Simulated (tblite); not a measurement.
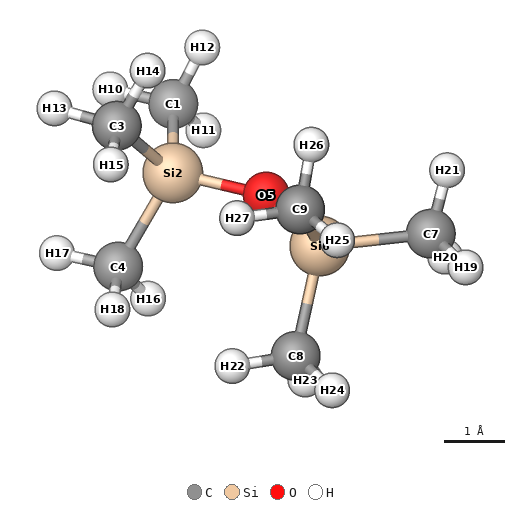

Fig. 1: The structure as given in the input (ball-and-stick view, seen at a tilt; atoms are numbered from 1 in the order of the input).

**Run report: C6H18OSi2, geometry relaxation**

- system: C6H18OSi2 (hexamethyldisiloxane)
- method: GFN2-xTB geometry optimisation, gas phase (tblite 0.8.0)

Input
```
{"job": {"kind": "relax", "xc": "GFN2-xTB", "basis": "xTB"}, "charge": 0, "multiplicity": 1}
C     -2.682100     0.621600    -1.644400
Si    -1.581100     0.150100    -0.237000
C     -1.851300     1.329400     1.208300
C     -2.052400    -1.571200     0.330500
O      0.021300     0.182800    -0.699500
Si     1.572000    -0.046500    -0.162900
C      2.809100     0.217900    -1.569300
C      1.821000    -1.778800     0.516400
C      2.004900     1.167600     1.214300
H     -3.755900     0.599100    -1.321900
H     -2.578700    -0.064100    -2.487200
H     -2.474600     1.632900    -1.984000
H     -2.937000     1.345200     1.503700
H     -1.576600     2.351600     0.909200
H     -1.290300     1.067200     2.083700
H     -1.881300    -2.311800    -0.425600
H     -3.108000    -1.615100     0.625400
H     -1.467000    -1.896200     1.221100
H      3.831900     0.069700    -1.198700
H      2.625600    -0.493400    -2.360700
H      2.717300     1.238700    -1.954600
H      1.160500    -1.954200     1.376500
H      1.572500    -2.512400    -0.233500
H      2.832200    -1.963600     0.816600
H      3.036300     1.062900     1.540100
H      1.840200     2.199900     0.876700
H      1.351700     1.023600     2.081200
```

The first line tells a small driver script what to run in tblite; the rest is the geometry in Å.

Machine: 1 CPU thread, shared host.

Launch command:
```bash
OMP_NUM_THREADS=1 python <driver script> task.json out
```

Log
```
step      E/eV     max force
  0    -805.79188    1.534
  1    -805.91778    0.347
  2    -805.93317    0.239
  3    -805.95048    0.327
  4    -805.96631    0.240
  5    -805.97614    0.190
  6    -805.98194    0.124
  7    -805.98611    0.150
  8    -805.98939    0.118
  9    -805.99170    0.091
 10    -805.99316    0.086
 11    -805.99433    0.093
 12    -805.99590    0.121
 13    -805.99845    0.169
 14    -806.00227    0.169
 15    -806.00698    0.155
 16    -806.01185    0.134
 17    -806.01655    0.156
 18    -806.02090    0.184
 19    -806.02428    0.118
 20    -806.02636    0.085
 21    -806.02779    0.075
 22    -806.02932    0.126
 23    -806.03122    0.129
 24    -806.03303    0.100
 25    -806.03429    0.111
 26    -806.03516    0.105
 27    -806.03598    0.089
 28    -806.03680    0.063
 29    -806.03758    0.053
 30    -806.03832    0.061
 31    -806.03894    0.053
 32    -806.03934    0.041
 33    -806.03953    0.027
 34    -806.03967    0.032
 35    -806.03991    0.042
 36    -806.04036    0.064
 37    -806.04111    0.088
 38    -806.04206    0.091
 39    -806.04291    0.070
 40    -806.04363    0.058
 41    -806.04433    0.067
 42    -806.04509    0.090
 43    -806.04594    0.092
 44    -806.04679    0.067
 45    -806.04763    0.062
 46    -806.04841    0.061
 47    -806.04901    0.058
 48    -806.04939    0.037
 49    -806.04962    0.029
 50    -806.04977    0.020
 51    -806.04985    0.018
 52    -806.04992    0.021
 53    -806.05003    0.025
 54    -806.05024    0.046
 55    -806.05062    0.070
 56    -806.05124    0.083
 57    -806.05202    0.075
 58    -806.05284    0.075
 59    -806.05364    0.080
 60    -806.05433    0.057
 61    -806.05480    0.039
 62    -806.05507    0.034
 63    -806.05527    0.039
 64    -806.05548    0.039
 65    -806.05572    0.034
 66    -806.05594    0.036
 67    -806.05608    0.024
 68    -806.05618    0.025
 69    -806.05623    0.018
 70    -806.05627    0.015
 71    -806.05630    0.012
 72    -806.05633    0.011
 73    -806.05635    0.010
```

Trajectory as extended XYZ (Å, eV, eV/Å), 4 of the 74 frames kept, from step=0 to step=73
```
27
Properties=species:S:1:pos:R:3:forces:R:3 step=0 energy=-805.79188
C    -2.6821    0.6216   -1.6444   -1.3310   0.2670  -0.7150
Si   -1.5811    0.1501   -0.2370    1.3350  -0.1260   0.5130
C    -1.8513    1.3294    1.2083   -1.1620   0.7680   0.0060
C    -2.0524   -1.5712    0.3305   -0.0120  -0.6550   1.2680
O     0.0213    0.1828   -0.6995   -0.1200  -0.0810   0.3100
Si    1.5720   -0.0465   -0.1629   -0.3620   0.2750  -0.1960
C     2.8091    0.2179   -1.5693    0.0890   0.3230   0.0760
C     1.8210   -1.7788    0.5164   -0.7410  -0.3620   0.3530
C     2.0049    1.1676    1.2143   -0.4170   0.6030   0.3140
H    -3.7559    0.5991   -1.3219    0.9740  -0.0010  -0.3210
H    -2.5787   -0.0641   -2.4872   -0.0720   0.2320   0.0780
H    -2.4746    1.6329   -1.9840   -0.0670  -0.0850  -0.1470
H    -2.9370    1.3452    1.5037    1.0660   0.0530  -0.2790
H    -1.5766    2.3516    0.9092   -0.1330  -0.3450   0.2730
H    -1.2903    1.0672    2.0837    0.2360  -0.0630   0.2840
H    -1.8813   -2.3118   -0.4256   -0.0050  -0.3060  -0.3310
H    -3.1080   -1.6151    0.6254    0.3250  -0.0280  -0.1500
H    -1.4670   -1.8962    1.2211   -0.3930   0.2720  -0.6070
H     3.8319    0.0697   -1.1987   -0.3980   0.1080  -0.2150
H     2.6256   -0.4934   -2.3607    0.1000   0.0560  -0.2590
H     2.7173    1.2387   -1.9546    0.1710  -0.3860  -0.0720
H     1.1605   -1.9542    1.3765    0.2990  -0.0280  -0.2490
H     1.5725   -2.5124   -0.2335   -0.1030  -0.2730  -0.1440
H     2.8322   -1.9636    0.8166    0.3980  -0.0130   0.2040
H     3.0363    1.0629    1.5401   -0.1240   0.0750  -0.0240
H     1.8402    2.1999    0.8767    0.1950  -0.3060   0.1720
H     1.3517    1.0236    2.0812    0.2500   0.0280  -0.1420
27
Properties=species:S:1:pos:R:3:forces:R:3 step=24 energy=-806.03303
C    -2.5620    0.6384   -1.7093   -0.0100   0.0060  -0.0140
Si   -1.5727    0.1287   -0.1635   -0.0010  -0.0200  -0.0410
C    -1.8389    1.3741    1.2511   -0.0220   0.0240   0.0210
C    -2.0257   -1.6424    0.3698   -0.0120  -0.0440   0.0280
O     0.0181    0.1433   -0.5515   -0.0190   0.0350  -0.0920
Si    1.5801   -0.0524   -0.1034   -0.0430  -0.0570   0.0180
C     2.6746    0.2412   -1.6292    0.0080   0.0100  -0.0350
C     1.7776   -1.8357    0.5348    0.0020  -0.0540   0.0240
C     1.9630    1.2188    1.2581    0.0130   0.0490   0.0460
H    -3.6291    0.6426   -1.4983    0.0740  -0.0060   0.0050
H    -2.3969   -0.0455   -2.5373    0.0200   0.0270   0.0320
H    -2.2932    1.6354   -2.0468    0.0140  -0.0330   0.0030
H    -2.8784    1.4395    1.5561   -0.0030  -0.0170  -0.0140
H    -1.5227    2.3680    0.9489   -0.0010   0.0110   0.0080
H    -1.2556    1.1012    2.1250   -0.0120  -0.0050   0.0190
H    -1.8212   -2.3497   -0.4286    0.0040   0.0030  -0.0020
H    -3.0738   -1.7418    0.6324   -0.0150   0.0330  -0.0070
H    -1.4426   -1.9525    1.2319   -0.0090   0.0060   0.0020
H     3.7233    0.1195   -1.3783    0.0080  -0.0050   0.0260
H     2.4496   -0.4569   -2.4277   -0.0380  -0.0310  -0.0230
H     2.5503    1.2420   -2.0272   -0.0290   0.0430  -0.0090
H     1.1366   -2.0184    1.3921    0.0110   0.0150   0.0140
H     1.4968   -2.5516   -0.2321    0.0050   0.0020  -0.0090
H     2.7956   -2.0606    0.8346    0.0230   0.0270  -0.0060
H     2.9912    1.1661    1.5966    0.0570  -0.0290  -0.0040
H     1.7897    2.2288    0.9019   -0.0060   0.0420  -0.0260
H     1.3264    1.0729    2.1242   -0.0170  -0.0290   0.0330
27
Properties=species:S:1:pos:R:3:forces:R:3 step=49 energy=-806.04962
C    -2.4625    0.6497   -1.7577   -0.0100   0.0050  -0.0160
Si   -1.5777    0.1284   -0.1571    0.0120  -0.0100  -0.0120
C    -1.8947    1.3485    1.2696   -0.0120   0.0140   0.0100
C    -2.0709   -1.6259    0.3948   -0.0090  -0.0230   0.0080
O     0.0163    0.1352   -0.5180    0.0160   0.0010   0.0070
Si    1.5840   -0.0574   -0.0966    0.0060  -0.0190   0.0210
C     2.5804    0.2577   -1.6859   -0.0040   0.0010   0.0010
C     1.8303   -1.8269    0.5681    0.0000   0.0020  -0.0040
C     2.0082    1.1940    1.2755    0.0060   0.0070   0.0040
H    -3.5389    0.6749   -1.6224   -0.0010  -0.0010   0.0030
H    -2.2478   -0.0389   -2.5689    0.0000  -0.0120   0.0070
H    -2.1473    1.6369   -2.0806    0.0030   0.0080   0.0140
H    -2.9497    1.4144    1.5145   -0.0140   0.0100   0.0000
H    -1.5503    2.3476    1.0220    0.0000   0.0090  -0.0120
H    -1.3691    1.0378    2.1675    0.0000   0.0020   0.0110
H    -1.8399   -2.3621   -0.3686   -0.0020   0.0010  -0.0180
H    -3.1316   -1.6974    0.6115   -0.0150  -0.0010  -0.0070
H    -1.5333   -1.9133    1.2935   -0.0030  -0.0050   0.0060
H     3.6462    0.1540   -1.5114    0.0050  -0.0050   0.0080
H     2.3038   -0.4414   -2.4686    0.0000  -0.0110  -0.0010
H     2.4045    1.2583   -2.0677   -0.0020   0.0100   0.0020
H     1.2409   -1.9850    1.4673    0.0140  -0.0120  -0.0170
H     1.5177   -2.5687   -0.1609    0.0050   0.0060   0.0090
H     2.8679   -2.0260    0.8178   -0.0090   0.0060  -0.0130
H     3.0527    1.1377    1.5642    0.0110   0.0030  -0.0070
H     1.8084    2.2126    0.9578    0.0010   0.0030  -0.0070
H     1.4127    1.0085    2.1646    0.0040   0.0080   0.0030
27
Properties=species:S:1:pos:R:3:forces:R:3 step=73 energy=-806.05635
C    -2.3822    0.6493   -1.7638    0.0060  -0.0010   0.0030
Si   -1.6043    0.1131   -0.1112   -0.0040  -0.0050   0.0040
C    -1.9957    1.3609    1.2745    0.0020  -0.0040  -0.0040
C    -2.1670   -1.6381    0.3877    0.0010   0.0040  -0.0020
O     0.0097    0.0974   -0.3573   -0.0050  -0.0050   0.0020
Si    1.6041   -0.0667   -0.0478   -0.0030   0.0070  -0.0050
C     2.4990    0.2615   -1.6955   -0.0030  -0.0010   0.0020
C     1.9286   -1.8388    0.5711   -0.0020   0.0030  -0.0020
C     2.1053    1.2045    1.2796    0.0020  -0.0020   0.0000
H    -3.4643    0.6943   -1.6974   -0.0060  -0.0030   0.0070
H    -2.1294   -0.0428   -2.5609    0.0020  -0.0040  -0.0030
H    -2.0294    1.6317   -2.0618    0.0020   0.0050  -0.0040
H    -3.0643    1.4600    1.4360   -0.0020   0.0010  -0.0010
H    -1.6062    2.3451    1.0323   -0.0020   0.0020   0.0050
H    -1.5479    1.0563    2.2159    0.0010   0.0020  -0.0010
H    -1.8945   -2.3678   -0.3689    0.0010   0.0040  -0.0020
H    -3.2428   -1.6907    0.5222    0.0020   0.0050  -0.0030
H    -1.7044   -1.9491    1.3197    0.0030   0.0030   0.0000
H     3.5748    0.1710   -1.5838   -0.0010   0.0010  -0.0050
H     2.1857   -0.4436   -2.4593    0.0040   0.0020   0.0000
H     2.2884    1.2595   -2.0674    0.0000  -0.0020   0.0030
H     1.4161   -2.0273    1.5096   -0.0010  -0.0040   0.0030
H     1.5738   -2.5724   -0.1464    0.0010  -0.0070   0.0010
H     2.9865   -2.0200    0.7320    0.0000  -0.0020   0.0000
H     3.1696    1.1636    1.4885    0.0030   0.0050   0.0030
H     1.8706    2.2163    0.9633    0.0000  -0.0020  -0.0030
H     1.5802    1.0260    2.2132   -0.0010   0.0000   0.0000
```

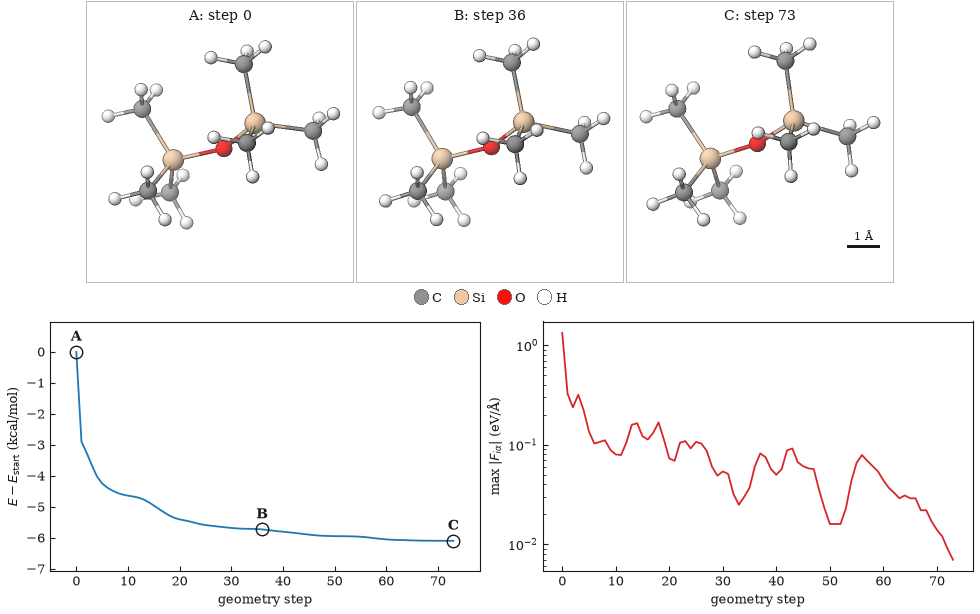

Fig. 2: Frames of the relaxation (ball-and-stick view, seen at a tilt) above the curves, on which the letters mark them (steps are counted from 0).

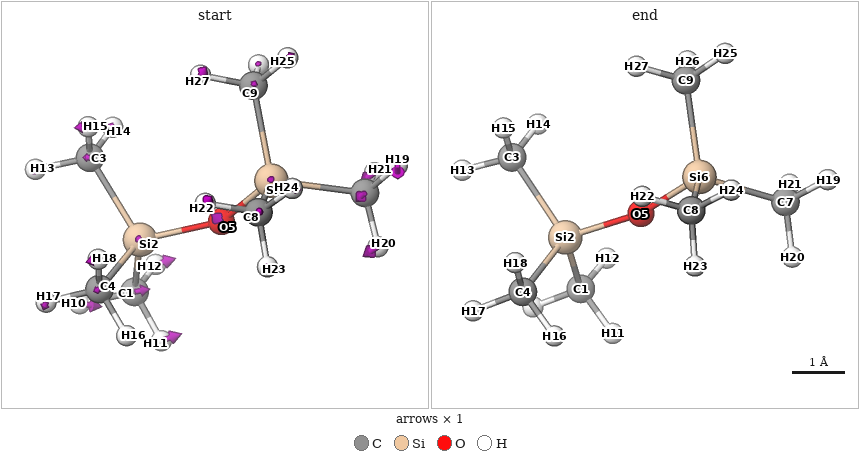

Fig. 3: Before (left) and after (right) the relaxation, at one scale (ball-and-stick view, seen at a tilt). The pink arrows give the displacements, at true length. H10 moves most after the best rigid fit: 0.48 Å. Largest moves by element: H 0.48 Å, O 0.35 Å, C 0.34 Å, Si 0.13 Å. Among the contacts that change: C1–Si2 1.848 → 1.904 Å, C3–H13 1.125 → 1.085 Å, C1–H10 1.121 → 1.085 Å, Si2–O5 1.668 → 1.633 Å. Among the angles that change: Si2–O5–Si6 143.8° → 159.7°, C1–Si2–O5 110.9° → 106.0°, C1–Si2–C4 108.4° → 111.4°. The energy falls by 6.10 kcal/mol in 73 geometry steps. Largest force component: 1.3 eV/Å at the start, 0.007 eV/Å at the end. (Atoms are counted from 1 in the order of the input.)

Results in brief

```tsv
quantity	value
outcome	converged
total energy	−806.0563 eV
wall time	1.6 s
peak memory	0.19 GiB
```

Hardware used: one thread of Arm Neoverse N1. The machine was shared with other jobs.
